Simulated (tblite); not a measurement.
Geometry relaxation of C₇H₁₃F

System: C₇H₁₃F.
Method: GFN2-xTB geometry optimisation, gas phase (tblite 0.8.0).

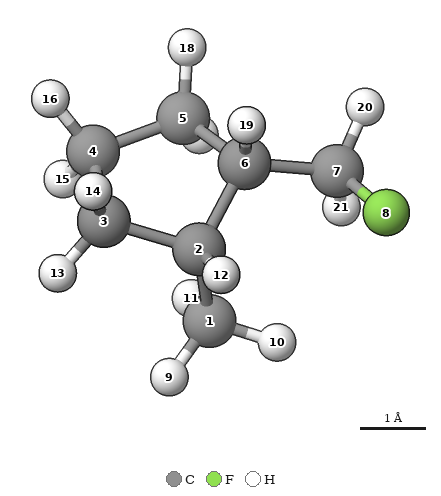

The starting structure (ball-and-stick view, seen on its broad side; atoms are numbered from 1 in the order of the input).

**Key numbers**

```tsv
quantity	value
outcome	converged
total energy	−717.5634 eV
hardware	1 CPU thread, shared host
peak memory	0.2 GiB
```

**Input file**
```
{"job": {"xc": "GFN2-xTB", "basis": "xTB", "kind": "relax"}, "charge": 0, "multiplicity": 1}
C      1.735000     0.194300    -0.645700
C      0.799800     0.101900     0.561000
C      0.499400    -1.364000     0.920000
C     -0.699300    -1.730200     0.026200
C     -1.358600    -0.425100    -0.379400
C     -0.609800     0.675900     0.361900
C     -0.672900     2.029200    -0.332300
F      0.032300     2.938700     0.407200
H      2.671300    -0.335800    -0.454700
H      1.973900     1.239600    -0.854100
H      1.272000    -0.236200    -1.545500
H      1.296800     0.584300     1.418700
H      1.335500    -2.032700     0.781800
H      0.196800    -1.430800     1.967900
H     -0.365500    -2.279100    -0.849500
H     -1.400100    -2.383800     0.587000
H     -1.268600    -0.295100    -1.469400
H     -2.426600    -0.418900    -0.143900
H     -1.059100     0.792600     1.365600
H     -1.702600     2.379700    -0.388900
H     -0.258500     2.012500    -1.334500
```

The first line tells a small driver script what to run in tblite; the rest is the geometry in Å.

Launch command:
```bash
OMP_NUM_THREADS=1 python <driver script> task.json out
```

**The program's output**
```
step      E/eV     max force
  0    -717.50716    1.072
  1    -717.54195    0.239
  2    -717.54721    0.150
  3    -717.55320    0.109
  4    -717.55486    0.102
  5    -717.55704    0.079
  6    -717.55781    0.059
  7    -717.55843    0.048
  8    -717.55884    0.044
  9    -717.55916    0.036
 10    -717.55916    0.036
 11    -717.55929    0.032
 12    -717.55966    0.034
 13    -717.55981    0.038
 14    -717.56022    0.043
 15    -717.56053    0.044
 16    -717.56083    0.042
 17    -717.56105    0.040
 18    -717.56126    0.035
 19    -717.56146    0.033
 20    -717.56162    0.030
 21    -717.56173    0.018
 22    -717.56178    0.013
 23    -717.56181    0.008
 24    -717.56183    0.009
 25    -717.56184    0.009
 26    -717.56185    0.008
 27    -717.56187    0.009
 28    -717.56189    0.012
 29    -717.56192    0.013
 30    -717.56195    0.012
 31    -717.56199    0.015
 32    -717.56203    0.019
 33    -717.56208    0.019
 34    -717.56213    0.017
 35    -717.56219    0.017
 36    -717.56223    0.018
 37    -717.56229    0.018
 38    -717.56237    0.021
 39    -717.56245    0.026
 40    -717.56254    0.020
 41    -717.56260    0.015
 42    -717.56264    0.017
 43    -717.56269    0.017
 44    -717.56274    0.015
 45    -717.56278    0.013
 46    -717.56281    0.012
 47    -717.56283    0.012
 48    -717.56284    0.011
 49    -717.56286    0.009
 50    -717.56288    0.011
 51    -717.56290    0.010
 52    -717.56293    0.012
 53    -717.56295    0.011
 54    -717.56297    0.010
 55    -717.56298    0.009
 56    -717.56300    0.008
 57    -717.56301    0.007
 58    -717.56302    0.007
 59    -717.56303    0.010
 60    -717.56305    0.010
 61    -717.56306    0.008
 62    -717.56307    0.008
 63    -717.56308    0.006
 64    -717.56309    0.007
 65    -717.56310    0.007
 66    -717.56310    0.006
 67    -717.56311    0.007
 68    -717.56312    0.010
 69    -717.56314    0.012
 70    -717.56317    0.011
 71    -717.56319    0.011
 72    -717.56321    0.009
 73    -717.56323    0.009
 74    -717.56326    0.011
 75    -717.56329    0.012
 76    -717.56332    0.010
 77    -717.56333    0.008
 78    -717.56334    0.008
 79    -717.56335    0.007
 80    -717.56336    0.007
 81    -717.56337    0.006
 82    -717.56337    0.005
 83    -717.56338    0.006
 84    -717.56339    0.006
 85    -717.56340    0.006
 86    -717.56340    0.005
 87    -717.56341    0.005
 88    -717.56341    0.006
 89    -717.56341    0.005
 90    -717.56342    0.005
 91    -717.56342    0.003
```

**Trajectory as extended XYZ (Å, eV, eV/Å), 11 of the 12 frames kept, from step=0 to step=91**
```
21
Properties=species:S:1:pos:R:3:forces:R:3 step=0 energy=-717.50716
C     1.7350    0.1943   -0.6457   -0.2480   0.1350  -0.3340
C     0.7998    0.1019    0.5610    0.5860  -0.3060   0.4660
C     0.4994   -1.3640    0.9200   -0.5520   0.2890  -0.0050
C    -0.6993   -1.7302    0.0262   -0.0940  -0.8710   0.6180
C    -1.3586   -0.4251   -0.3794   -0.4660   0.1930  -0.6050
C    -0.6098    0.6759    0.3619    0.0030   0.0240   0.2160
C    -0.6729    2.0292   -0.3323   -0.1080  -0.3390   0.2690
F     0.0323    2.9387    0.4072    0.0890   0.3010  -0.0200
H     2.6713   -0.3358   -0.4547   -0.2170   0.0870   0.0400
H     1.9739    1.2396   -0.8541    0.0210  -0.1530   0.0250
H     1.2720   -0.2362   -1.5455    0.1440   0.1000   0.3340
H     1.2968    0.5843    1.4187   -0.0950   0.0330  -0.2680
H     1.3355   -2.0327    0.7818    0.2570  -0.0540  -0.1320
H     0.1968   -1.4308    1.9679    0.0370   0.0650  -0.0180
H    -0.3655   -2.2791   -0.8495    0.0170  -0.1070  -0.0550
H    -1.4001   -2.3838    0.5870    0.3510   0.2890  -0.3620
H    -1.2686   -0.2951   -1.4694   -0.0320   0.1290   0.2830
H    -2.4266   -0.4189   -0.1439    0.1080   0.0580  -0.0250
H    -1.0591    0.7926    1.3656    0.1530   0.0230  -0.2730
H    -1.7026    2.3797   -0.3889   -0.2070   0.1310   0.0570
H    -0.2585    2.0125   -1.3345    0.2540  -0.0280  -0.2080
21
Properties=species:S:1:pos:R:3:forces:R:3 step=8 energy=-717.55884
C     1.7208    0.1993   -0.6468   -0.0140  -0.0030   0.0060
C     0.8081    0.0924    0.5716    0.0220  -0.0300   0.0110
C     0.4883   -1.3650    0.9232    0.0000  -0.0090  -0.0070
C    -0.7010   -1.7519    0.0301    0.0070   0.0230  -0.0090
C    -1.3644   -0.4267   -0.3901    0.0110  -0.0060   0.0070
C    -0.6037    0.6703    0.3661    0.0280  -0.0200   0.0280
C    -0.6707    2.0215   -0.3267    0.0080  -0.0010   0.0060
F     0.0290    2.9655    0.3891    0.0140   0.0150   0.0030
H     2.6516   -0.3298   -0.4489   -0.0270   0.0040  -0.0130
H     1.9694    1.2382   -0.8506   -0.0200  -0.0110  -0.0090
H     1.2607   -0.2369   -1.5296   -0.0150   0.0040   0.0090
H     1.3034    0.5958    1.4061   -0.0060   0.0010   0.0100
H     1.3435   -2.0225    0.7706   -0.0130   0.0230   0.0070
H     0.1987   -1.4255    1.9739    0.0070  -0.0140  -0.0210
H    -0.3609   -2.3041   -0.8461    0.0040   0.0210   0.0130
H    -1.3976   -2.3941    0.5693    0.0120   0.0240  -0.0170
H    -1.2715   -0.2718   -1.4657    0.0180   0.0050  -0.0030
H    -2.4263   -0.4082   -0.1483    0.0000  -0.0020   0.0010
H    -1.0475    0.7900    1.3596   -0.0170   0.0050   0.0220
H    -1.7044    2.3795   -0.3779   -0.0190  -0.0050  -0.0390
H    -0.2345    2.0010   -1.3293    0.0020  -0.0220  -0.0080
21
Properties=species:S:1:pos:R:3:forces:R:3 step=16 energy=-717.56083
C     1.7115    0.1986   -0.6455   -0.0020  -0.0010   0.0010
C     0.8086    0.0920    0.5801    0.0060  -0.0100   0.0000
C     0.4907   -1.3667    0.9250   -0.0030   0.0030  -0.0030
C    -0.6961   -1.7469    0.0275   -0.0050  -0.0020   0.0000
C    -1.3598   -0.4221   -0.3876    0.0090  -0.0130   0.0010
C    -0.6029    0.6715    0.3755    0.0160   0.0000   0.0070
C    -0.6686    2.0179   -0.3261    0.0090   0.0130  -0.0180
F     0.0279    2.9689    0.3836   -0.0140   0.0130  -0.0070
H     2.6429   -0.3313   -0.4578    0.0040   0.0000   0.0070
H     1.9573    1.2363   -0.8552   -0.0030   0.0110   0.0050
H     1.2456   -0.2382   -1.5248   -0.0340  -0.0050   0.0090
H     1.3060    0.5925    1.4153    0.0020   0.0030  -0.0140
H     1.3472   -2.0215    0.7693   -0.0150   0.0170   0.0090
H     0.1981   -1.4353    1.9741    0.0150  -0.0040  -0.0090
H    -0.3546   -2.2931   -0.8511   -0.0030  -0.0110   0.0140
H    -1.3963   -2.3851    0.5641    0.0040  -0.0390  -0.0150
H    -1.2599   -0.2645   -1.4621   -0.0070   0.0230  -0.0040
H    -2.4225   -0.4079   -0.1494    0.0000   0.0070  -0.0110
H    -1.0513    0.7918    1.3668   -0.0060   0.0080   0.0180
H    -1.7027    2.3736   -0.3952   -0.0050  -0.0010   0.0190
H    -0.2298    1.9865   -1.3270    0.0310  -0.0130  -0.0100
21
Properties=species:S:1:pos:R:3:forces:R:3 step=24 energy=-717.56183
C     1.7044    0.1982   -0.6446    0.0010  -0.0010  -0.0020
C     0.8085    0.0918    0.5854    0.0030  -0.0030   0.0000
C     0.4908   -1.3676    0.9265    0.0000   0.0010   0.0010
C    -0.6944   -1.7465    0.0259    0.0030  -0.0010   0.0000
C    -1.3570   -0.4197   -0.3856    0.0010  -0.0050   0.0020
C    -0.6016    0.6732    0.3814    0.0020   0.0000   0.0030
C    -0.6654    2.0162   -0.3279    0.0020   0.0050  -0.0030
F     0.0233    2.9761    0.3771    0.0000   0.0020   0.0050
H     2.6372   -0.3315   -0.4633    0.0010  -0.0050   0.0000
H     1.9489    1.2360   -0.8563   -0.0010   0.0030   0.0020
H     1.2277   -0.2394   -1.5177   -0.0020   0.0000  -0.0050
H     1.3099    0.5915    1.4183   -0.0030   0.0000   0.0010
H     1.3488   -2.0194    0.7692   -0.0050   0.0000   0.0020
H     0.2001   -1.4411    1.9754   -0.0030   0.0020  -0.0020
H    -0.3500   -2.2905   -0.8530    0.0030   0.0030  -0.0010
H    -1.3937   -2.3917    0.5561    0.0010  -0.0030  -0.0030
H    -1.2543   -0.2540   -1.4589   -0.0040  -0.0050  -0.0010
H    -2.4208   -0.4052   -0.1526   -0.0010   0.0000   0.0050
H    -1.0523    0.7966    1.3716   -0.0010   0.0040   0.0070
H    -1.7003    2.3681   -0.4023   -0.0030  -0.0020  -0.0050
H    -0.2187    1.9760   -1.3253    0.0040   0.0060  -0.0050
21
Properties=species:S:1:pos:R:3:forces:R:3 step=33 energy=-717.56208
C     1.7021    0.1967   -0.6455    0.0060   0.0000  -0.0040
C     0.8086    0.0908    0.5859    0.0080  -0.0060   0.0010
C     0.4895   -1.3678    0.9283    0.0040  -0.0010   0.0070
C    -0.6920   -1.7468    0.0242    0.0090  -0.0050  -0.0010
C    -1.3580   -0.4200   -0.3811   -0.0060  -0.0130  -0.0050
C    -0.6002    0.6747    0.3812    0.0020  -0.0070   0.0020
C    -0.6629    2.0167   -0.3307    0.0010   0.0080   0.0020
F     0.0163    2.9788    0.3805    0.0050   0.0070   0.0080
H     2.6334   -0.3367   -0.4684    0.0050  -0.0030   0.0020
H     1.9480    1.2345   -0.8541    0.0110   0.0050  -0.0020
H     1.2221   -0.2361   -1.5191   -0.0040  -0.0030  -0.0020
H     1.3106    0.5895    1.4189    0.0050   0.0050  -0.0020
H     1.3469   -2.0213    0.7751    0.0000   0.0060   0.0030
H     0.1947   -1.4394    1.9761   -0.0030   0.0030   0.0050
H    -0.3412   -2.2827   -0.8570   -0.0020   0.0000  -0.0070
H    -1.3888   -2.4002    0.5477   -0.0020   0.0040  -0.0020
H    -1.2616   -0.2567   -1.4551   -0.0100   0.0140  -0.0090
H    -2.4201   -0.4068   -0.1417   -0.0120   0.0010   0.0050
H    -1.0492    0.8035    1.3715   -0.0070  -0.0020   0.0050
H    -1.6985    2.3644   -0.4123   -0.0100  -0.0010  -0.0050
H    -0.2087    1.9818   -1.3250    0.0020  -0.0120  -0.0020
21
Properties=species:S:1:pos:R:3:forces:R:3 step=49 energy=-717.56286
C     1.7015    0.1899   -0.6494   -0.0010  -0.0040   0.0050
C     0.8107    0.0913    0.5852   -0.0020   0.0020   0.0010
C     0.4856   -1.3641    0.9340    0.0040   0.0050   0.0010
C    -0.6809   -1.7446    0.0122    0.0060  -0.0010   0.0050
C    -1.3666   -0.4198   -0.3681    0.0000  -0.0080   0.0000
C    -0.5980    0.6767    0.3833   -0.0040  -0.0010   0.0000
C    -0.6589    2.0151   -0.3351   -0.0010   0.0020  -0.0010
F    -0.0098    2.9873    0.3907    0.0010   0.0020  -0.0030
H     2.6232   -0.3624   -0.4793    0.0020   0.0000  -0.0010
H     1.9670    1.2246   -0.8516    0.0020  -0.0070   0.0010
H     1.2096   -0.2274   -1.5242    0.0030   0.0000   0.0030
H     1.3161    0.5926    1.4148    0.0040  -0.0030  -0.0010
H     1.3443   -2.0202    0.8012   -0.0040  -0.0010   0.0030
H     0.1708   -1.4248    1.9770    0.0040  -0.0050  -0.0040
H    -0.3121   -2.2540   -0.8777   -0.0030   0.0070   0.0010
H    -1.3706   -2.4214    0.5148    0.0010  -0.0020  -0.0070
H    -1.3036   -0.2476   -1.4434   -0.0020   0.0030   0.0000
H    -2.4215   -0.4167   -0.0972   -0.0010   0.0030  -0.0020
H    -1.0424    0.8126    1.3748   -0.0010   0.0060   0.0030
H    -1.6963    2.3500   -0.4461   -0.0010   0.0010   0.0010
H    -0.1770    1.9800   -1.3162   -0.0080   0.0020  -0.0030
21
Properties=species:S:1:pos:R:3:forces:R:3 step=57 energy=-717.56301
C     1.7025    0.1862   -0.6485    0.0010   0.0000   0.0020
C     0.8110    0.0919    0.5862   -0.0020   0.0000  -0.0020
C     0.4851   -1.3632    0.9351   -0.0010   0.0020   0.0010
C    -0.6780   -1.7430    0.0091    0.0030  -0.0020  -0.0010
C    -1.3688   -0.4188   -0.3639    0.0040  -0.0020   0.0000
C    -0.5980    0.6783    0.3849    0.0010   0.0010  -0.0030
C    -0.6611    2.0151   -0.3368    0.0020   0.0010   0.0010
F    -0.0139    2.9903    0.3868    0.0030   0.0010  -0.0040
H     2.6211   -0.3713   -0.4777    0.0020   0.0010   0.0000
H     1.9746    1.2191   -0.8510   -0.0030   0.0010   0.0010
H     1.2099   -0.2285   -1.5240   -0.0020   0.0010   0.0040
H     1.3183    0.5932    1.4147   -0.0050  -0.0040  -0.0020
H     1.3439   -2.0200    0.8056   -0.0030   0.0020  -0.0010
H     0.1670   -1.4243    1.9769   -0.0030  -0.0010   0.0010
H    -0.3047   -2.2425   -0.8843    0.0040  -0.0010  -0.0020
H    -1.3647   -2.4285    0.5038   -0.0020   0.0030   0.0000
H    -1.3113   -0.2443   -1.4392   -0.0040   0.0020   0.0010
H    -2.4228   -0.4176   -0.0886    0.0060   0.0000   0.0040
H    -1.0403    0.8179    1.3770    0.0010  -0.0020  -0.0030
H    -1.6992    2.3480   -0.4485    0.0040  -0.0030   0.0030
H    -0.1795    1.9789   -1.3181   -0.0040   0.0000   0.0000
21
Properties=species:S:1:pos:R:3:forces:R:3 step=66 energy=-717.56310
C     1.7031    0.1841   -0.6469    0.0010   0.0040   0.0000
C     0.8116    0.0916    0.5876   -0.0010   0.0020  -0.0020
C     0.4840   -1.3631    0.9362    0.0010   0.0020   0.0010
C    -0.6753   -1.7419    0.0056    0.0020  -0.0020   0.0000
C    -1.3692   -0.4180   -0.3622    0.0000  -0.0020   0.0040
C    -0.5965    0.6793    0.3849    0.0000   0.0000   0.0000
C    -0.6612    2.0151   -0.3386    0.0000  -0.0010  -0.0010
F    -0.0127    2.9926    0.3805    0.0030  -0.0040  -0.0030
H     2.6209   -0.3747   -0.4770   -0.0010   0.0000  -0.0010
H     1.9765    1.2165   -0.8494   -0.0020   0.0060  -0.0010
H     1.2084   -0.2292   -1.5219    0.0020  -0.0010   0.0020
H     1.3184    0.5923    1.4166    0.0000  -0.0020  -0.0030
H     1.3431   -2.0199    0.8094   -0.0020  -0.0010   0.0020
H     0.1622   -1.4241    1.9769   -0.0030   0.0000   0.0000
H    -0.2971   -2.2359   -0.8888    0.0000   0.0010  -0.0040
H    -1.3617   -2.4316    0.4947    0.0000  -0.0020   0.0000
H    -1.3199   -0.2414   -1.4376   -0.0010  -0.0010   0.0060
H    -2.4208   -0.4190   -0.0786   -0.0030   0.0010  -0.0030
H    -1.0386    0.8203    1.3769    0.0000   0.0000  -0.0010
H    -1.7003    2.3460   -0.4468    0.0020   0.0030   0.0010
H    -0.1839    1.9779   -1.3219    0.0010  -0.0030   0.0020
21
Properties=species:S:1:pos:R:3:forces:R:3 step=74 energy=-717.56326
C     1.7035    0.1856   -0.6447   -0.0030  -0.0050  -0.0010
C     0.8117    0.0909    0.5893   -0.0050   0.0090  -0.0020
C     0.4815   -1.3634    0.9374    0.0040   0.0070   0.0040
C    -0.6710   -1.7419   -0.0008   -0.0030   0.0030   0.0010
C    -1.3726   -0.4189   -0.3563    0.0000   0.0110   0.0010
C    -0.5961    0.6794    0.3864    0.0000   0.0110  -0.0010
C    -0.6596    2.0129   -0.3422    0.0010   0.0000  -0.0020
F     0.0004    2.9901    0.3671   -0.0020  -0.0100  -0.0050
H     2.6216   -0.3727   -0.4752    0.0060   0.0020   0.0010
H     1.9749    1.2187   -0.8475   -0.0020  -0.0040   0.0060
H     1.2090   -0.2285   -1.5192    0.0000  -0.0010  -0.0090
H     1.3188    0.5907    1.4188   -0.0040  -0.0030   0.0000
H     1.3407   -2.0216    0.8208    0.0030  -0.0020  -0.0080
H     0.1495   -1.4214    1.9750    0.0010   0.0000   0.0070
H    -0.2865   -2.2228   -0.8997    0.0050  -0.0010  -0.0020
H    -1.3540   -2.4417    0.4782   -0.0030  -0.0080   0.0030
H    -1.3355   -0.2392   -1.4315    0.0010   0.0030  -0.0020
H    -2.4213   -0.4226   -0.0623   -0.0020  -0.0070   0.0030
H    -1.0358    0.8251    1.3787   -0.0040  -0.0010  -0.0020
H    -1.6978    2.3495   -0.4435    0.0100  -0.0010   0.0020
H    -0.1905    1.9687   -1.3293   -0.0010  -0.0020   0.0060
21
Properties=species:S:1:pos:R:3:forces:R:3 step=82 energy=-717.56337
C     1.7029    0.1860   -0.6432    0.0000   0.0020   0.0030
C     0.8104    0.0906    0.5905   -0.0030   0.0020   0.0000
C     0.4796   -1.3632    0.9388    0.0020  -0.0020  -0.0030
C    -0.6688   -1.7413   -0.0043   -0.0030  -0.0010  -0.0010
C    -1.3755   -0.4190   -0.3527   -0.0020   0.0020  -0.0010
C    -0.5972    0.6798    0.3874   -0.0020   0.0020  -0.0010
C    -0.6580    2.0111   -0.3448    0.0020   0.0010   0.0000
F     0.0144    2.9858    0.3560    0.0000  -0.0010   0.0000
H     2.6232   -0.3686   -0.4724   -0.0010  -0.0020   0.0020
H     1.9714    1.2201   -0.8442    0.0010   0.0010  -0.0010
H     1.2117   -0.2289   -1.5194   -0.0020   0.0000   0.0050
H     1.3170    0.5898    1.4205   -0.0010   0.0020  -0.0030
H     1.3389   -2.0216    0.8241    0.0050  -0.0020  -0.0010
H     0.1441   -1.4205    1.9756    0.0020  -0.0030  -0.0030
H    -0.2786   -2.2139   -0.9053    0.0030   0.0020   0.0000
H    -1.3492   -2.4488    0.4673   -0.0030  -0.0010   0.0030
H    -1.3456   -0.2364   -1.4277   -0.0010  -0.0030  -0.0020
H    -2.4224   -0.4271   -0.0522    0.0000  -0.0010   0.0030
H    -1.0364    0.8285    1.3794   -0.0010   0.0000   0.0000
H    -1.6944    2.3544   -0.4388    0.0040   0.0010  -0.0020
H    -0.1967    1.9601   -1.3351   -0.0010   0.0000   0.0000
21
Properties=species:S:1:pos:R:3:forces:R:3 step=91 energy=-717.56342
C     1.7025    0.1867   -0.6414    0.0000   0.0010   0.0030
C     0.8090    0.0912    0.5914   -0.0030   0.0010   0.0010
C     0.4798   -1.3632    0.9384   -0.0010  -0.0010   0.0000
C    -0.6677   -1.7413   -0.0058   -0.0020   0.0000  -0.0020
C    -1.3778   -0.4197   -0.3508    0.0000   0.0020  -0.0010
C    -0.5985    0.6800    0.3872   -0.0010   0.0020  -0.0010
C    -0.6565    2.0107   -0.3465    0.0000   0.0010  -0.0020
F     0.0214    2.9835    0.3517   -0.0010  -0.0010   0.0000
H     2.6225   -0.3680   -0.4692    0.0000  -0.0020  -0.0020
H     1.9715    1.2205   -0.8430   -0.0010   0.0010  -0.0010
H     1.2112   -0.2288   -1.5172    0.0030   0.0010   0.0010
H     1.3146    0.5913    1.4215    0.0000  -0.0020   0.0010
H     1.3401   -2.0205    0.8229    0.0020   0.0000  -0.0010
H     0.1443   -1.4229    1.9749    0.0000   0.0000   0.0010
H    -0.2751   -2.2096   -0.9080   -0.0020  -0.0010  -0.0010
H    -1.3470   -2.4519    0.4629    0.0020  -0.0010   0.0020
H    -1.3526   -0.2373   -1.4260   -0.0010   0.0010   0.0000
H    -2.4234   -0.4297   -0.0457    0.0030  -0.0010   0.0010
H    -1.0380    0.8304    1.3789    0.0010   0.0010   0.0000
H    -1.6915    2.3584   -0.4389    0.0010  -0.0010   0.0010
H    -0.1977    1.9570   -1.3378    0.0010  -0.0010   0.0000
```

Timing: the GFN2-xTB geometry optimisation behind this (21 atoms in its input) took 0.42 s of wall time on one thread of Arm Neoverse V2. The machine was shared with other jobs, which can slow a run.
